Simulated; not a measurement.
**ReTe2 (1T sheet): how robust is the cRPA U?**

Aim: hold the target of a cRPA run on ReTe2 (1T sheet) and move one thing at a time.

Program: an electronic-structure code. Level of theory: constrained RPA on PBEsol, plane waves, PAW. Results are calculated unless marked as measured.

## (1) Set-up

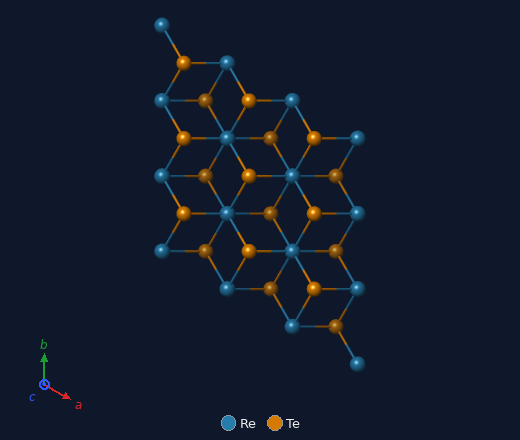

Start, viewed from above; rhenium blue, tellurium orange. 3×3×1 cells are drawn. Some periodic images of atoms are drawn too.

The cell holds 3 atoms: 1 Re and 2 Te. Cell: a = 3.757 Å, b = 3.757 Å, c = 30.489 Å, α = 90.0°, β = 90.0°, γ = 120.0°. Vacuum lies along c.

The structure was relaxed with PBEsol. The structure was generated from a model, not taken from a measurement. The runs that relaxed it are not among those shown. The program's search for lower electronic states was switched off, so nothing shows that the state found is the lowest. Spin-orbit coupling is left out unless a step names it. The default PAW set here is soft_2. Its files were made with PBE. The Coulomb interaction is cut off across the vacuum.

## (2) Base: Re t2g + anion p, bands v8 to c1, 6×6×1 mesh, medium accuracy

Constrained RPA screens the interaction with every transition except those inside the target bands, which a later many-body model would treat itself.

input.yaml

```yaml
crystal:
  lattice:
    - [0.0, 2.65677223, 2.65677223]
    - [2.65677223, -2.65677223, 0.0]
    - [17.60259385, 17.60259385, -17.60259385]
  atoms:
    - { symbol: Re, position: [0.0, 0.0, 0.3172382753] }
    - { symbol: Te, position: [0.3333333333, 0.6666666667, 0.3684277602] }
    - { symbol: Te, position: [0.6666666667, 0.3333333333, 0.2660487904] }
  periodic: [true, true, false]
kpoints:
  mp_grid: { grid: [6, 6, 1] }
hamiltonian:
  xc: pbesol
scf:
  occupations: { method: gaussian, width: 0.08 }
  n_extra_bands: 19
  max_iter: 150
  lower_state_search: "off"
output:
  crpa:
    kmesh: [6, 6, 1]
    target_bands: [v8, c1]
    projections:
      - { species: Re, l: d, shell: 5, orbitals: [dxz, dyz, dxy] }
      - { species: Te, l: p, shell: 5 }
  local_orbitals:
    kmesh: [12, 12, 1]
    orbitals:
      - { species: Re, l: d, shell: 5, orbitals: [dxz, dyz, dxy] }
      - { species: Te, l: p, shell: 5 }
    window: { bands: [v8, c1] }
    seedname: lo
```

The run is started by

```console
> dft run input.yaml --threads 4 --pin off --max-ram 14745MiB --backend cpu --events-out ev --progress --plain --runs-dir out
```

Numbers of over 12 decimals in the logs are rounded to 6 here.

What it wrote:

```text
scf.n_extra_bands = 19 over 24 filled bands (N_el = 47.0): the run solves 43 bands
Engine: dft, aarch64-unknown-linux-gnu
Pseudopotentials: kind: paw
Pseudopotential: Re, paw, valence charge 15, recommended cutoff 420 eV (normal), Re.paw
Pseudopotential: Te, paw, valence charge 16, recommended cutoff 420 eV (normal), Te.paw
Functional definition: PBEsol
  exchange = pbesol_x
  correlation = pbesol_c
Crystal: 3 atoms, lattice volume = 372.740 Å³
Basis set: ecut = 420 eV, 7349 PW (Γ)
Bands: 43, of which v1, the nominal top of the filled ones, is band 24 counted from 1 (23 counted from 0)
Symmetry: 12 space group operations
Space group: P-3m1 (ITA 164), of the structure as read, at distance tolerance 7.2e-5 Å
k-points: 7 of 36
Non-local potential: Re, projectors of the file, l = 0: 3, l = 1: 2, l = 2: 2, l = 3: 1
Non-local potential: Te, projectors of the file, l = 0: 2, l = 1: 2, l = 2: 2, l = 3: 2
PAW form: soft (Blöchl's): semilocal exchange-correlation on the pseudo side does not see the compensation charge
PAW frozen core: Re, regenerated for the run's functional, and the local potential with it (the file was generated under x = pbe(κ = 0.804, μ = 0.219515), c = pbe(β = 0.066725))
PAW frozen core: Te, regenerated for the run's functional, and the local potential with it (the file was generated under x = pbe(κ = 0.804, μ = 0.219515), c = pbe(β = 0.066725))
PAW one-centre angular grid: Re, 590 points (default); XC on 64 Gauss nodes
PAW one-centre angular grid: Te, 590 points (default); XC on 64 Gauss nodes
Initial density: superposition of atomic densities (neutral atoms: chi_scale 0, normalization atom), corrected by the library's trained network
Initial wavefunctions: pseudopotential atomic-orbital guess
Functional: x = pbesol(κ = 0.804, μ = 0.123457), c = pbesol(β = 0.046)
SCF iter   1: F=—  HF=-24539.122180 eV  |F-HF|=—  |Δ(HF+E_count)|=         —  Δρ=4.93e-3  dr2=1.90e-1  ethr=1.77e-3  ⟨swp⟩=12.1  Hψ=2217  notcnv=0  defer=65
preconditioner: auto → LDOS  [insulator: Δε(μ)=0.293 eV  Ē_g=11.662 eV  σ=0.080 eV  W_gap=0.99  n_scr=24 (ndim 8)  ℏωp=8.4 eV  f_vac=0.763  D(μ)=0.18/eV (n_scr^D=2)  ε∞_Penn≈1.5  β→1.0]
SCF iter   2: F=—  HF=-24539.098333 eV  |F-HF|=—  |Δ(HF+E_count)|=   2.38e-2  Δρ=1.72e-3  dr2=4.22e-2  ethr=4.04e-4  ⟨swp⟩=3.4  Hψ=529  notcnv=0  defer=86
SCF iter   3: F=—  HF=-24539.092668 eV  |F-HF|=—  |Δ(HF+E_count)|=   5.67e-3  Δρ=7.02e-4  dr2=6.57e-3  ethr=8.97e-5  ⟨swp⟩=3.7  Hψ=471  notcnv=0  defer=86
SCF iter   4: F=—  HF=-24539.091667 eV  |F-HF|=—  |Δ(HF+E_count)|=   1.00e-3  Δρ=1.59e-4  dr2=2.51e-4  ethr=1.40e-5  ⟨swp⟩=3.4  Hψ=404  notcnv=0  defer=86
SCF iter   5: F=—  HF=-24539.091639 eV  |F-HF|=—  |Δ(HF+E_count)|=   2.79e-5  Δρ=3.47e-5  dr2=8.96e-6  ethr=5.33e-7  ⟨swp⟩=2.3  Hψ=309  notcnv=0  defer=86
[...]
Harris-Foulkes:  -24539.091643 eV  (|F-HF|=8.92e-9)
Internal energy: -24539.089239 eV  (E = F + TS)
E sigma→0 (E₀):  -24539.090441 eV
Entropy (-TS):   -0.002405 eV (-0.802 meV/atom)
Fermi energy:    -4.159200 eV
--- Per-component energies (eV) ---
  E_band       = -1448.215593
  E_kinetic    = 903.593364
  E_local      = -101982.573621  (includes V_loc(G=0)·N_el)
  E_nonlocal   = -560.513890
  E_hartree    = 50805.284703
  E_xc         = -646.623214
  E_vxc        = -510.780845  (∫ρ·V_xc dr)
  E_paw        = -17702.445306  (= ΣΔE_a)
  E_vpaw       = -908.528116  (= ΣTr[D̂ρ^β])
  E_aug_tail   = -0.000406  (compensation charges beyond the density's cutoff)
  E_ewald      = 44643.206239
  E_core_change = 0.982892  (= ΣΔE_core)
  E_smearing   = -0.002405  (= −TS)
  E_closure    = 0.000000  (closes the sum)
  Σ components = -24539.091643   (vs F -24539.091643, Δ=0.00e0)
--- Band table (eV; the first three rows and the last of 7) ---
  k-point 0: bands = [... 20 lower, -5.6071, -5.6071, -4.9375, -4.0234, -4.0234, -0.6523, -0.5754, -0.5754, ... 15 higher]
  k-point 1: bands = [... 20 lower, -6.1132, -5.5530, -5.3684, -3.8246, -3.6922, -2.0826, -1.0432, -0.1126, ... 15 higher]
  k-point 2: bands = [... 20 lower, -6.2774, -6.2605, -5.6959, -4.0261, -3.8159, -1.7123, -1.0548, -0.4582, ... 15 higher]
  k-point 6: bands = [... 20 lower, -7.3769, -7.3769, -5.0109, -4.0040, -4.0040, -1.9774, -1.9774, 0.1360, ... 15 higher]
  the weakly bound empty levels are not read free of the cell's end (no_gap_told)
--- cRPA (band scheme, projected local orbitals): target bands 17..25 (1-based), 9 Wannier function(s), 6×6×1 mesh, 50 bands' worth read of 55 solved, ecut_chi 136.0 eV, v(q+G=0) probe_charge, pair densities all_electron ---
  bands read: the sum over 50 bands ends inside a degenerate multiplet in 1 slot, whose members it reads at an even weight; the widest, k=0: bands 50 to 51 (counted from 1) at 1/2 each
  χ-basis size per q: N_G = 1322..1413
  window electrons = 15.0000, filled by tetrahedron_uncorrected; constrained ε̄⁻¹(q = 0, 0) head = 0.615196; min gauge Gram eig = 0.3011
  Kanamori averages over each shell's own Wannier functions (sites counted from 0, functions from 1):
  Each shell's averages of U are screened by what lies outside the whole window alone: parameters of one model of all the shells.
    Site 0, 5D, 3 of 5 d orbitals (Wannier functions 1, 2, 3; wannier90's mr 2, 3, 5):
      screened: U = 3.4625 eV, U' = 2.7327 eV, J = 0.3463 eV
      screened, to within: U = 7.3e-3 eV, U' = 7.3e-3 eV, J = 5.6e-4 eV
      bare: V = 12.3396 eV, V' = 11.3106 eV, J = 0.4929 eV
    Site 1, 5P, 3 of 3 p orbitals (Wannier functions 4, 5, 6; wannier90's mr 1, 2, 3):
      screened: U = 3.4354 eV, U' = 2.6296 eV, J = 0.2509 eV
      screened, to within: U = 8.7e-3 eV, U' = 8.7e-3 eV, J = 8.5e-4 eV
      bare: V = 9.4564 eV, V' = 7.8528 eV, J = 0.4424 eV
    Site 2, 5P, 3 of 3 p orbitals (Wannier functions 7, 8, 9; wannier90's mr 1, 2, 3):
      screened: U = 3.4354 eV, U' = 2.6296 eV, J = 0.2509 eV
      screened, to within: U = 8.7e-3 eV, U' = 8.7e-3 eV, J = 8.5e-4 eV
      bare: V = 9.4564 eV, V' = 7.8528 eV, J = 0.4424 eV
  Hermiticity witness max|P − P†| over intra, direct and exchange elements: 1.51e-14 eV (screened), 5.64e-17 eV (bare)
  Reality witness max|Im| over intra, direct and exchange elements: 3.78e-12 eV (screened), 1.33e-11 eV (bare)
[key lines of the parts left out:]
SCF converged after 7 iterations
Free energy (F): -24539.091643 eV
```

Run time: 13 min. Hardware: 4 threads of Arm Neoverse V1, shared host; peak memory 2.3 GiB; 50 min of CPU time.

In the SCF lines HF is the Harris–Foulkes energy and dr2 the Hartree energy of the density residual, in eV; the loop may stop once dr2 is under the threshold and the program's other checks hold. Hψ counts applications of the Hamiltonian.

Numbers from this step:

- U: 3.462 eV
- U prime (inter-orbital): 2.733 eV
- J: 0.3463 eV
- bare V: 12.34 eV
- bare J: 0.4929 eV
- stated bound on U: 0.007292 eV
- U over bare V: 0.2806
- electrons in the window: 15.00
- head of the constrained inverse dielectric matrix: 0.6152
- least eigenvalue of the projection's overlap: 0.3011
- target functions: 9
- bands in the sums: 50
- r.m.s. miss of the model bands: 0.001621 eV
- width of the target bands: 7.104 eV
- weight of the projected orbitals in the window: 0.9349

On the Re t2g shell, screening brings the on-site interaction from 12.3 eV down to U = 3.46 eV.

## (3) Changed: 3×3×1 mesh

input.yaml: that of step 2 with these lines changed.

```diff
@@ -21,3 +21,3 @@
   crpa:
-    kmesh: [6, 6, 1]
+    kmesh: [3, 3, 1]
     target_bands: [v8, c1]
@@ -26,8 +26 @@
       - { species: Te, l: p, shell: 5 }
-  local_orbitals:
-    kmesh: [12, 12, 1]
-    orbitals:
-      - { species: Re, l: d, shell: 5, orbitals: [dxz, dyz, dxy] }
-      - { species: Te, l: p, shell: 5 }
-    window: { bands: [v8, c1] }
-    seedname: lo
```

What it wrote:

```text
[...]
Crystal: 3 atoms, lattice volume = 372.740 Å³
Basis set: ecut = 420 eV, 7349 PW (Γ)
Bands: 43, of which v1, the nominal top of the filled ones, is band 24 counted from 1 (23 counted from 0)
Symmetry: 12 space group operations
[...]
k-points: 7 of 36
[...]
SCF iter   1: F=—  HF=-24539.122180 eV  |F-HF|=—  |Δ(HF+E_count)|=         —  Δρ=4.93e-3  dr2=1.90e-1  ethr=1.77e-3  ⟨swp⟩=12.1  Hψ=2217  notcnv=0  defer=65
[...]
SCF iter   7: F=-24539.091643 eV  HF=-24539.091643 eV  |F-HF|=8.92e-9  |Δ(HF+E_count)|=   3.47e-7  Δρ=1.29e-6  dr2=1.32e-8  ethr=2.13e-10  ⟨swp⟩=23.4  Hψ=2506  notcnv=0
SCF 1 converged in 7 iterations: F = -24539.091643 eV  dr2 = 1.32e-8
[...]
NSCF: frozen V_eff on 3 k-points
[...]
cRPA screening: q 1/9
cRPA screening: q 2/9
cRPA screening: q 6/9 (q-point 5)
cRPA screening: q 8/9 (q-point 6)
SCF converged after 7 iterations
[...]
k-point 6: bands = [... 20 lower, -7.3769, -7.3769, -5.0109, -4.0040, -4.0040, -1.9774, -1.9774, 0.1360, ... 15 higher]
  the weakly bound empty levels are not read free of the cell's end (no_gap_told)
[...]
χ-basis size per q: N_G = 1326..1413
[...]
Site 0, 5D, 3 of 5 d orbitals (Wannier functions 1, 2, 3; wannier90's mr 2, 3, 5):
      screened: U = 3.6176 eV, U' = 2.8759 eV, J = 0.3549 eV
      screened, to within: U = 9.1e-3 eV, U' = 9.1e-3 eV, J = 6.8e-4 eV
      bare: V = 12.5064 eV, V' = 11.4710 eV, J = 0.4994 eV
    Site 1, 5P, 3 of 3 p orbitals (Wannier functions 4, 5, 6; wannier90's mr 1, 2, 3):
      screened: U = 3.4607 eV, U' = 2.6569 eV, J = 0.2468 eV
      screened, to within: U = 9.9e-3 eV, U' = 9.9e-3 eV, J = 9.9e-4 eV
      bare: V = 9.5532 eV, V' = 7.9646 eV, J = 0.4366 eV
    Site 2, 5P, 3 of 3 p orbitals (Wannier functions 7, 8, 9; wannier90's mr 1, 2, 3):
      screened: U = 3.4607 eV, U' = 2.6569 eV, J = 0.2468 eV
      screened, to within: U = 9.9e-3 eV, U' = 9.9e-3 eV, J = 9.9e-4 eV
      bare: V = 9.5532 eV, V' = 7.9646 eV, J = 0.4366 eV
[...]
[key lines of the parts left out:]
Free energy (F): -24539.091643 eV
Fermi energy:    -4.159200 eV
```

Run time: 1.7 min. Hardware: 4 threads; peak memory 2.1 GiB.

This step gave:

| Property | Result |
| --- | --- |
| U | 3.618 eV |
| U prime (inter-orbital) | 2.876 eV |
| J | 0.3549 eV |
| bare V | 12.51 eV |
| bare J | 0.4994 eV |
| stated bound on U | 0.009054 eV |
| U over bare V | 0.2893 |
| electrons in the window | 15.00 |
| head of the constrained inverse dielectric matrix | 0.5944 |
| least eigenvalue of the projection's overlap | 0.3011 |
| target functions | 9 |
| bands in the sums | 50 |
| width of the target bands | 7.104 eV |
| weight of the projected orbitals in the window | 0.9349 |

On the Re t2g shell, screening brings the on-site interaction from 12.5 eV down to U = 3.62 eV.

## (4) Changed: accuracy high

input.yaml: that of step 3 with these lines changed.

```diff
@@ -21,3 +21,3 @@
   crpa:
-    kmesh: [3, 3, 1]
+    kmesh: [6, 6, 1]
     target_bands: [v8, c1]
@@ -26 +26,2 @@
       - { species: Te, l: p, shell: 5 }
+    accuracy: high
```

What it wrote:

```text
[...]
Crystal: 3 atoms, lattice volume = 372.740 Å³
Basis set: ecut = 420 eV, 7349 PW (Γ)
Bands: 43, of which v1, the nominal top of the filled ones, is band 24 counted from 1 (23 counted from 0)
Symmetry: 12 space group operations
[...]
k-points: 7 of 36
[...]
screened: U = 3.4359 eV, U' = 2.6299 eV, J = 0.2509 eV
      screened, to within: U = 5.9e-4 eV, U' = 5.9e-4 eV, J = 5.0e-5 eV
      bare: V = 9.4564 eV, V' = 7.8528 eV, J = 0.4424 eV
    Site 2, 5P, 3 of 3 p orbitals (Wannier functions 7, 8, 9; wannier90's mr 1, 2, 3):
      screened: U = 3.4359 eV, U' = 2.6299 eV, J = 0.2509 eV
      screened, to within: U = 5.9e-4 eV, U' = 5.9e-4 eV, J = 5.0e-5 eV
      bare: V = 9.4564 eV, V' = 7.8528 eV, J = 0.4424 eV
[...]
[key lines of the parts left out:]
SCF converged after 7 iterations
Free energy (F): -24539.091643 eV
Fermi energy:    -4.159200 eV
```

Elapsed: 22 min, on 4 threads; peak memory 2.5 GiB; 86 min of CPU time.

This step gave:

- U: 3.463 eV
- U prime (inter-orbital): 2.733 eV
- J: 0.3464 eV
- bare V: 12.34 eV
- bare J: 0.4929 eV
- stated bound on U: 5.60e-4 eV
- U over bare V: 0.2806
- electrons in the window: 15.00
- head of the constrained inverse dielectric matrix: 0.6152
- least eigenvalue of the projection's overlap: 0.3011
- target functions: 9
- bands in the sums: 50
- width of the target bands: 7.104 eV
- weight of the projected orbitals in the window: 0.9349

On the Re t2g shell, screening brings the on-site interaction from 12.3 eV down to U = 3.46 eV.

## (5) Changed: sums over states on smooth products

input.yaml: that of step 4 with these lines changed.

```diff
@@ -26,2 +26,5 @@
       - { species: Te, l: p, shell: 5 }
-    accuracy: high
+    accuracy: sum_over_states
+    pair_densities: pseudo
+    n_empty_bands: 48
+    ecut_chi: 136
```

What it wrote:

```text
[...]
Crystal: 3 atoms, lattice volume = 372.740 Å³
Basis set: ecut = 420 eV, 7349 PW (Γ)
Bands: 43, of which v1, the nominal top of the filled ones, is band 24 counted from 1 (23 counted from 0)
Symmetry: 12 space group operations
[...]
k-points: 7 of 36
[...]
screened: U = 3.6090 eV, U' = 2.7388 eV, J = 0.4107 eV
      bare: V = 12.3396 eV, V' = 11.3106 eV, J = 0.4929 eV
    Site 1, 5P, 3 of 3 p orbitals (Wannier functions 4, 5, 6; wannier90's mr 1, 2, 3):
      screened: U = 3.6350 eV, U' = 2.6702 eV, J = 0.2997 eV
      bare: V = 9.4564 eV, V' = 7.8528 eV, J = 0.4424 eV
    Site 2, 5P, 3 of 3 p orbitals (Wannier functions 7, 8, 9; wannier90's mr 1, 2, 3):
      screened: U = 3.6350 eV, U' = 2.6702 eV, J = 0.2997 eV
      bare: V = 9.4564 eV, V' = 7.8528 eV, J = 0.4424 eV
[...]
[key lines of the parts left out:]
SCF converged after 7 iterations
Free energy (F): -24539.091643 eV
Fermi energy:    -4.159200 eV
```

It took 50 s on 4 threads; peak memory 1.1 GiB; 3.2 min of CPU time.

This variant gives U = 3.61 eV against 3.46 eV. It is a finite sum over empty states with no bound on its error and stays out of the table below.

(Continued in part 2 of 2.)

[Paths, hosts, dates, memory and timing lines, banners, echoed tables and standing remarks are left out of the program output.]

[Logs are printed without paths, hosts, clocks, repeated set-up lines and the standing remarks that a program may print on its own settings, such as how far it seeks lower states.]

[Runs of the session that timed out or met a known fault of the program may be left out.]

[Hosts, paths, dates, database ids (printed as entryN), source tags and the programs' standing remarks are cut or masked in the printed files.]
